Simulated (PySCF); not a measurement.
# Run report: Si2P2H6O4, geometry relaxation (part 1 of 2)

The run: geometry relaxation of Si2P2H6O4, SMILES O=P(O)(O)O[Si]P[SiH3]. Method and program: PBE0-D3(BJ)/def2-SVP geometry optimisation, gas phase (PySCF 2.14.0).

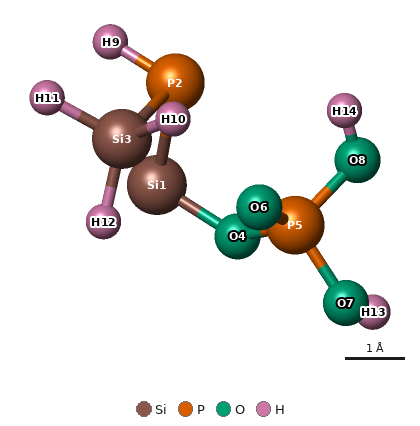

Fig. 1: The structure as given in the input (ball-and-stick view, seen at a tilt; atoms are numbered from 1 in the order of the input).

## The input
```
{"job": {"xc": "PBE0", "basis": "def2-SVP", "d3": "d3bj", "grid": 2, "kind": "geom", "shake": 0.01}, "charge": 0, "multiplicity": 1}
Si     0.817914    -1.997274    -0.205497
P      0.981987    -0.178497    -1.505059
Si    -1.243958     0.091411    -1.886275
O      0.534249    -1.242293     1.252607
P      0.138799     0.256386     1.517449
O     -0.828757     0.851810     0.597390
O     -0.330018     0.258611     3.024038
O      1.560066     1.024483     1.595944
H      1.288503    -0.866528    -2.647891
H     -1.520732     1.511886    -1.778017
H     -1.386114    -0.337949    -3.271077
H     -2.051234    -0.812405    -1.082236
H      0.305350    -0.035364     3.621779
H      1.727468     1.461117     0.781255
```

The first line tells a small driver script what to run in PySCF; the rest is the geometry in Å.

Run on 1 CPU thread, shared host.

Command:
```bash
OMP_NUM_THREADS=1 python <driver script> task.json out
```

## Output
```
step   0  E = -1564.86858254  max force = 0.039930
step   1  E = -1564.88034195  max force = 0.010747
step   2  E = -1564.87968079  max force = 0.006529
step   3  E = -1564.88057541  max force = 0.005981
step   4  E = -1564.88074695  max force = 0.003260
step   5  E = -1564.88081655  max force = 0.001517
step   6  E = -1564.88089816  max force = 0.002773
step   7  E = -1564.88097669  max force = 0.000606
step   8  E = -1564.88105016  max force = 0.001748
step   9  E = -1564.88117499  max force = 0.003413
step  10  E = -1564.88120955  max force = 0.001761
step  11  E = -1564.88123586  max force = 0.000430
step  12  E = -1564.88124233  max force = 0.000714
step  13  E = -1564.88125403  max force = 0.000944
step  14  E = -1564.88126687  max force = 0.000894
step  15  E = -1564.88129254  max force = 0.000920
step  16  E = -1564.87983889  max force = 0.017220
step  17  E = -1564.88143789  max force = 0.004410
step  18  E = -1564.87789375  max force = 0.023375
step  19  E = -1564.88124613  max force = 0.010834
step  20  E = -1564.88152730  max force = 0.006545
step  21  E = -1564.88198963  max force = 0.006514
step  22  E = -1564.88197674  max force = 0.008130
step  23  E = -1564.88250964  max force = 0.004812
step  24  E = -1564.88283752  max force = 0.002309
step  25  E = -1564.88298663  max force = 0.001148
step  26  E = -1564.88300506  max force = 0.002191
step  27  E = -1564.88305671  max force = 0.000696
step  28  E = -1564.88306774  max force = 0.000347
optimisation converged
```

## Trajectory as extended XYZ (Å, eV, eV/Å), 29 frames, from step=0 to step=28
```
14
Properties=species:S:1:pos:R:3:forces:R:3 step=0 energy=-42582.24307
Si    0.8179   -1.9973   -0.2055    0.4250  -1.2414  -1.1126
P     0.9820   -0.1785   -1.5051   -0.1053   1.0236   0.6017
Si   -1.2440    0.0914   -1.8863    0.8075   0.0627   0.2527
O     0.5343   -1.2423    1.2526   -0.2338  -0.6165   0.7267
P     0.1388    0.2564    1.5174    0.9267   1.4335   1.1935
O    -0.8288    0.8518    0.5974   -0.7579   0.2638  -0.5844
O    -0.3300    0.2586    3.0240   -2.0533   0.8549  -1.3084
O     1.5601    1.0245    1.5959   -0.6280  -0.8815   1.3549
H     1.2885   -0.8665   -2.6479    0.3461  -0.7796  -1.1240
H    -1.5207    1.5119   -1.7780   -0.3502   0.5672   0.0285
H    -1.3861   -0.3379   -3.2711   -0.1406  -0.2036  -0.7967
H    -2.0512   -0.8124   -1.0822   -0.5070  -0.3613   0.4067
H     0.3054   -0.0354    3.6218    1.8640  -0.8897   1.8261
H     1.7275    1.4611    0.7813    0.4067   0.7680  -1.4648
14
Properties=species:S:1:pos:R:3:forces:R:3 step=1 energy=-42582.56306
Si    0.8550   -1.9800   -0.1897   -0.1184   0.2096   0.3759
P     0.9340   -0.1554   -1.5629    0.0568  -0.0812  -0.1381
Si   -1.3011    0.1032   -1.9179   -0.0733  -0.0041   0.0421
O     0.4428   -1.2012    1.2948    0.0484   0.1980  -0.1498
P     0.1175    0.3500    1.6565   -0.1729  -0.5526  -0.3044
O    -0.8657    0.9653    0.7421    0.0207   0.0490   0.0662
O    -0.3194    0.3063    3.1838    0.0014   0.0173  -0.0017
O     1.5558    1.0520    1.7062    0.1655   0.1639  -0.0622
H     1.2323   -0.9529   -2.7195   -0.0513   0.1219   0.1405
H    -1.7072    1.5253   -1.7924    0.0552   0.0122  -0.0107
H    -1.4924   -0.3355   -3.3378   -0.0053   0.0029   0.0081
H    -2.1540   -0.7695   -1.0584    0.0462  -0.0441  -0.0074
H     0.3547   -0.0351    3.7855    0.0091  -0.0231  -0.0409
H     1.7572    1.4619    0.8489    0.0180  -0.0697   0.0822
14
Properties=species:S:1:pos:R:3:forces:R:3 step=2 energy=-42582.54507
Si    0.9007   -1.9941   -0.1862   -0.0387   0.0712  -0.0034
P     0.9698   -0.1567   -1.5415    0.0671  -0.0990  -0.1659
Si   -1.2738    0.1113   -1.8124   -0.1458   0.1138   0.0909
O     0.4435   -1.2120    1.2692   -0.0743   0.1835   0.0284
P     0.0932    0.3378    1.5708    0.1894  -0.3358   0.1540
O    -0.8597    0.9340    0.6133    0.0002   0.0905   0.2263
O    -0.3946    0.3251    3.0823   -0.0469   0.0636  -0.0104
O     1.5295    1.0500    1.6613   -0.0369   0.0754  -0.0040
H     1.2293   -0.9309   -2.7131    0.0427   0.0365   0.0176
H    -1.6589    1.5347   -1.6445   -0.0083  -0.0195  -0.1726
H    -1.5206   -0.2995   -3.2316    0.0143  -0.0377  -0.0392
H    -2.0856   -0.7837   -0.9368   -0.0032  -0.0878  -0.0903
H     0.2624   -0.0095    3.7060    0.0107  -0.0254  -0.0162
H     1.7743    1.4279    0.8025    0.0298  -0.0293  -0.0151
14
Properties=species:S:1:pos:R:3:forces:R:3 step=3 energy=-42582.56941
Si    0.8618   -1.9861   -0.1837   -0.0525   0.0981   0.1141
P     0.9449   -0.1455   -1.5343    0.0658  -0.0676  -0.1555
Si   -1.2932    0.1036   -1.8684   -0.0765   0.0606   0.0582
O     0.4339   -1.2083    1.2852   -0.0214   0.1218  -0.0160
P     0.1076    0.3428    1.6121    0.0392  -0.3075  -0.0447
O    -0.8589    0.9544    0.6782   -0.0133   0.0534   0.1129
O    -0.3500    0.3211    3.1330   -0.0257   0.0452   0.0101
O     1.5520    1.0398    1.6764    0.0111   0.0873   0.0108
H     1.2412   -0.9208   -2.6989   -0.0013   0.0541   0.0423
H    -1.6984    1.5235   -1.7183    0.0226  -0.0068  -0.0688
H    -1.4959   -0.3156   -3.2923   -0.0030  -0.0178  -0.0097
H    -2.1261   -0.7911   -1.0123    0.0214  -0.0556  -0.0299
H     0.3169   -0.0179    3.7437    0.0098  -0.0245  -0.0224
H     1.7737    1.4346    0.8187    0.0239  -0.0405  -0.0015
14
Properties=species:S:1:pos:R:3:forces:R:3 step=4 energy=-42582.57408
Si    0.8297   -1.9510   -0.1775    0.0233  -0.1072  -0.0834
P     0.9221   -0.1258   -1.5514    0.0199   0.0893   0.0502
Si   -1.3161    0.0833   -1.9119    0.0288   0.0258  -0.0079
O     0.4159   -1.1833    1.2901   -0.0098  -0.0496  -0.0303
P     0.1212    0.3602    1.6384    0.0154   0.1676   0.0263
O    -0.8366    1.0211    0.7306   -0.0108  -0.0461  -0.0348
O    -0.3298    0.3166    3.1601   -0.0089   0.0399   0.0873
O     1.5843    1.0258    1.7159   -0.0712  -0.0075   0.0375
H     1.2338   -0.9055   -2.7004    0.0149  -0.0617  -0.0564
H    -1.7388    1.5002   -1.7909    0.0005  -0.0021   0.0137
H    -1.4965   -0.3602   -3.3316   -0.0177  -0.0074   0.0153
H    -2.1342   -0.8224   -1.0533    0.0033  -0.0086   0.0234
H     0.3354   -0.0544    3.7535   -0.0015  -0.0251   0.0062
H     1.8192    1.4296    0.8676    0.0139  -0.0073  -0.0471
14
Properties=species:S:1:pos:R:3:forces:R:3 step=5 energy=-42582.57597
Si    0.8355   -1.9637   -0.1813    0.0100  -0.0688  -0.0112
P     0.9548   -0.1489   -1.5691    0.0322   0.0540   0.0711
Si   -1.2839    0.1044   -1.8959   -0.0614  -0.0294   0.0205
O     0.4218   -1.1903    1.2866   -0.0088  -0.0059  -0.0652
P     0.0949    0.3479    1.6388    0.0065   0.0780   0.0165
O    -0.8982    0.9778    0.7469    0.0238  -0.0099  -0.0254
O    -0.3244    0.3018    3.1706    0.0071   0.0217   0.0312
O     1.5404    1.0512    1.6830   -0.0386   0.0191   0.0145
H     1.2383   -0.9472   -2.7155   -0.0044  -0.0101  -0.0125
H    -1.6759    1.5305   -1.7822    0.0082   0.0051   0.0031
H    -1.5007   -0.3504   -3.3068    0.0015   0.0015  -0.0003
H    -2.1029   -0.7779   -1.0131    0.0044  -0.0118  -0.0219
H     0.3608   -0.0525    3.7517   -0.0044  -0.0225   0.0013
H     1.7490    1.4517    0.8256    0.0240  -0.0210  -0.0217
14
Properties=species:S:1:pos:R:3:forces:R:3 step=6 energy=-42582.57820
Si    0.8432   -1.9624   -0.1922   -0.0416   0.0540   0.0694
P     0.9477   -0.1315   -1.5593    0.0471  -0.0249  -0.0559
Si   -1.2970    0.0891   -1.8795   -0.0197   0.0189   0.0184
O     0.4125   -1.1840    1.2729   -0.0116   0.0524   0.0021
P     0.1063    0.3630    1.6249    0.0198  -0.1426  -0.0368
O    -0.8514    1.0057    0.7038   -0.0301   0.0175   0.0374
O    -0.3490    0.3288    3.1483    0.0265   0.0073  -0.0489
O     1.5622    1.0372    1.6986    0.0141   0.0689   0.0049
H     1.2447   -0.9180   -2.7152   -0.0147   0.0342   0.0370
H    -1.7134    1.5066   -1.7462    0.0033  -0.0067  -0.0219
H    -1.5114   -0.3524   -3.2948    0.0002  -0.0116  -0.0044
H    -2.0992   -0.8189   -1.0070    0.0060  -0.0130  -0.0038
H     0.3110   -0.0462    3.7457   -0.0040  -0.0180  -0.0118
H     1.8032    1.4176    0.8394    0.0048  -0.0364   0.0143
14
Properties=species:S:1:pos:R:3:forces:R:3 step=7 energy=-42582.58033
Si    0.8257   -1.9584   -0.1855   -0.0149  -0.0052   0.0029
P     0.9492   -0.1250   -1.5484    0.0284   0.0133  -0.0229
Si   -1.2946    0.0882   -1.8841   -0.0018   0.0018   0.0016
O     0.4021   -1.1806    1.2777   -0.0076  -0.0178   0.0009
P     0.1016    0.3647    1.6278    0.0223   0.0139   0.0177
O    -0.8686    1.0096    0.7215   -0.0146  -0.0061   0.0043
O    -0.3343    0.3289    3.1560    0.0173   0.0178  -0.0049
O     1.5594    1.0395    1.6865   -0.0311   0.0289   0.0263
H     1.2504   -0.9091   -2.7016    0.0003   0.0052  -0.0052
H    -1.7153    1.5049   -1.7596   -0.0014  -0.0031  -0.0028
H    -1.4975   -0.3591   -3.2994   -0.0018  -0.0067   0.0013
H    -2.0968   -0.8235   -1.0155    0.0005  -0.0039   0.0052
H     0.3313   -0.0550    3.7413   -0.0082  -0.0168  -0.0035
H     1.7971    1.4092    0.8225    0.0125  -0.0213  -0.0207
14
Properties=species:S:1:pos:R:3:forces:R:3 step=8 energy=-42582.58233
Si    0.8087   -1.9510   -0.1837   -0.0058  -0.0327  -0.0290
P     0.9578   -0.1153   -1.5443    0.0080   0.0305   0.0060
Si   -1.2885    0.0837   -1.8811    0.0109  -0.0108  -0.0114
O     0.3875   -1.1724    1.2777    0.0071  -0.0569  -0.0038
P     0.0942    0.3730    1.6287    0.0103   0.0899   0.0363
O    -0.8851    1.0180    0.7326   -0.0022  -0.0117  -0.0086
O    -0.3259    0.3376    3.1609    0.0162   0.0184   0.0099
O     1.5535    1.0463    1.6750   -0.0452   0.0093   0.0280
H     1.2599   -0.8979   -2.6968    0.0086  -0.0093  -0.0185
H    -1.7176    1.4982   -1.7644   -0.0065  -0.0011   0.0078
H    -1.4900   -0.3742   -3.2934   -0.0007  -0.0027   0.0040
H    -2.0803   -0.8333   -1.0079   -0.0040   0.0028   0.0084
H     0.3377   -0.0660    3.7350   -0.0110  -0.0133   0.0016
H     1.7975    1.3875    0.8010    0.0142  -0.0123  -0.0308
14
Properties=species:S:1:pos:R:3:forces:R:3 step=9 energy=-42582.58573
Si    0.7536   -1.9342   -0.1818   -0.0060  -0.0412  -0.0473
P     0.9805   -0.0828   -1.5202   -0.0259   0.0295   0.0131
Si   -1.2709    0.0678   -1.8697    0.0414  -0.0237  -0.0433
O     0.3445   -1.1510    1.2778    0.0326  -0.1074   0.0068
P     0.0738    0.3988    1.6293   -0.0030   0.1755   0.0447
O    -0.9318    1.0393    0.7593    0.0097  -0.0180  -0.0207
O    -0.2970    0.3742    3.1738    0.0030   0.0043   0.0241
O     1.5362    1.0657    1.6304   -0.0442  -0.0283   0.0358
H     1.2976   -0.8556   -2.6740    0.0168  -0.0160  -0.0295
H    -1.7335    1.4719   -1.7666   -0.0137   0.0011   0.0275
H    -1.4608   -0.4132   -3.2758   -0.0004   0.0037   0.0085
H    -2.0339   -0.8693   -0.9898   -0.0091   0.0113   0.0183
H     0.3539   -0.0874    3.7181   -0.0117  -0.0003   0.0050
H     1.7974    1.3101    0.7283    0.0105   0.0095  -0.0430
14
Properties=species:S:1:pos:R:3:forces:R:3 step=10 energy=-42582.58667
Si    0.7460   -1.9298   -0.1851   -0.0165  -0.0208  -0.0195
P     0.9845   -0.0788   -1.5254   -0.0182   0.0224   0.0201
Si   -1.2684    0.0606   -1.8669    0.0299  -0.0124  -0.0317
O     0.3415   -1.1445    1.2761    0.0417  -0.0573  -0.0047
P     0.0736    0.4082    1.6285   -0.0220   0.0906   0.0158
O    -0.9308    1.0468    0.7558    0.0141  -0.0084  -0.0111
O    -0.2994    0.3848    3.1726    0.0025   0.0038   0.0118
O     1.5361    1.0727    1.6304   -0.0151  -0.0216   0.0033
H     1.3029   -0.8513   -2.6802    0.0083  -0.0115  -0.0092
H    -1.7398    1.4616   -1.7600   -0.0107  -0.0016   0.0179
H    -1.4649   -0.4251   -3.2700   -0.0008   0.0017   0.0056
H    -2.0204   -0.8781   -0.9782   -0.0066   0.0059   0.0111
H     0.3420   -0.0899    3.7169   -0.0067   0.0001   0.0028
H     1.8064    1.2972    0.7249   -0.0001   0.0092  -0.0122
14
Properties=species:S:1:pos:R:3:forces:R:3 step=11 energy=-42582.58738
Si    0.7311   -1.9308   -0.1853   -0.0221   0.0111   0.0186
P     0.9854   -0.0753   -1.5191    0.0060   0.0063  -0.0077
Si   -1.2656    0.0547   -1.8668    0.0066  -0.0018  -0.0086
O     0.3417   -1.1429    1.2799    0.0217  -0.0049   0.0020
P     0.0737    0.4139    1.6283   -0.0121  -0.0065  -0.0170
O    -0.9340    1.0453    0.7540    0.0042  -0.0005   0.0027
O    -0.2942    0.3984    3.1739   -0.0016   0.0007  -0.0087
O     1.5350    1.0780    1.6194    0.0125  -0.0038  -0.0016
H     1.3128   -0.8448   -2.6748   -0.0036   0.0017   0.0071
H    -1.7485    1.4512   -1.7502   -0.0029  -0.0030   0.0039
H    -1.4609   -0.4289   -3.2703   -0.0022  -0.0014   0.0009
H    -2.0130   -0.8884   -0.9772   -0.0006  -0.0020   0.0017
H     0.3414   -0.0835    3.7184    0.0010  -0.0015  -0.0003
H     1.8047    1.2874    0.7093   -0.0070   0.0056   0.0069
14
Properties=species:S:1:pos:R:3:forces:R:3 step=12 energy=-42582.58756
Si    0.7261   -1.9295   -0.1855   -0.0174   0.0099   0.0119
P     0.9835   -0.0746   -1.5208    0.0132   0.0073  -0.0065
Si   -1.2671    0.0496   -1.8677   -0.0004   0.0034   0.0033
O     0.3457   -1.1405    1.2813    0.0131   0.0195   0.0053
P     0.0777    0.4177    1.6269   -0.0117  -0.0367  -0.0139
O    -0.9263    1.0484    0.7481    0.0022   0.0030   0.0030
O    -0.2963    0.4037    3.1710   -0.0020   0.0026  -0.0057
O     1.5395    1.0804    1.6227    0.0160   0.0003  -0.0124
H     1.3119   -0.8453   -2.6756   -0.0052  -0.0008   0.0085
H    -1.7558    1.4438   -1.7471   -0.0006  -0.0025  -0.0029
H    -1.4649   -0.4347   -3.2704   -0.0024  -0.0030  -0.0005
H    -2.0102   -0.8947   -0.9751    0.0003  -0.0056  -0.0014
H     0.3349   -0.0810    3.7183    0.0019  -0.0017  -0.0013
H     1.8108    1.2911    0.7133   -0.0071   0.0043   0.0128
14
Properties=species:S:1:pos:R:3:forces:R:3 step=13 energy=-42582.58788
Si    0.7079   -1.9246   -0.1852   -0.0054   0.0004  -0.0082
P     0.9836   -0.0698   -1.5207    0.0158   0.0075  -0.0050
Si   -1.2669    0.0390   -1.8684   -0.0049   0.0060   0.0129
O     0.3485   -1.1338    1.2847   -0.0059   0.0377   0.0161
P     0.0820    0.4264    1.6254    0.0058  -0.0486  -0.0023
O    -0.9208    1.0552    0.7441   -0.0050   0.0065  -0.0027
O    -0.2932    0.4161    3.1691   -0.0029   0.0027   0.0000
O     1.5446    1.0872    1.6200    0.0094  -0.0001  -0.0130
H     1.3130   -0.8449   -2.6720   -0.0044  -0.0047   0.0035
H    -1.7690    1.4281   -1.7455    0.0014  -0.0005  -0.0065
H    -1.4670   -0.4512   -3.2684   -0.0022  -0.0036  -0.0012
H    -1.9997   -0.9094   -0.9700    0.0013  -0.0091  -0.0024
H     0.3306   -0.0780    3.7164    0.0020  -0.0001  -0.0021
H     1.8159    1.2940    0.7098   -0.0049   0.0058   0.0109
14
Properties=species:S:1:pos:R:3:forces:R:3 step=14 energy=-42582.58823
Si    0.6854   -1.9167   -0.1875    0.0061  -0.0109  -0.0296
P     0.9860   -0.0648   -1.5255    0.0137   0.0072   0.0024
Si   -1.2657    0.0244   -1.8666   -0.0065   0.0076   0.0138
O     0.3507   -1.1229    1.2857   -0.0217   0.0460   0.0249
P     0.0873    0.4384    1.6227    0.0183  -0.0423   0.0100
O    -0.9122    1.0681    0.7385   -0.0088   0.0062  -0.0100
O    -0.2912    0.4305    3.1655   -0.0014   0.0020   0.0058
O     1.5512    1.0964    1.6191    0.0011  -0.0028  -0.0128
H     1.3109   -0.8500   -2.6711   -0.0022  -0.0067  -0.0024
H    -1.7838    1.4075   -1.7439    0.0017  -0.0002  -0.0066
H    -1.4729   -0.4770   -3.2614   -0.0016  -0.0035  -0.0003
H    -1.9819   -0.9287   -0.9577    0.0018  -0.0103  -0.0012
H     0.3232   -0.0760    3.7122    0.0012   0.0015  -0.0009
H     1.8223    1.3052    0.7094   -0.0017   0.0062   0.0068
```

Cost: the PBE0-D3(BJ)/def2-SVP geometry optimisation behind this (14 atoms in its input) took 7.6 min of wall time on one thread of Intel Xeon Platinum 8488C, with a peak memory of 0.83 GiB. The machine was shared with other jobs.
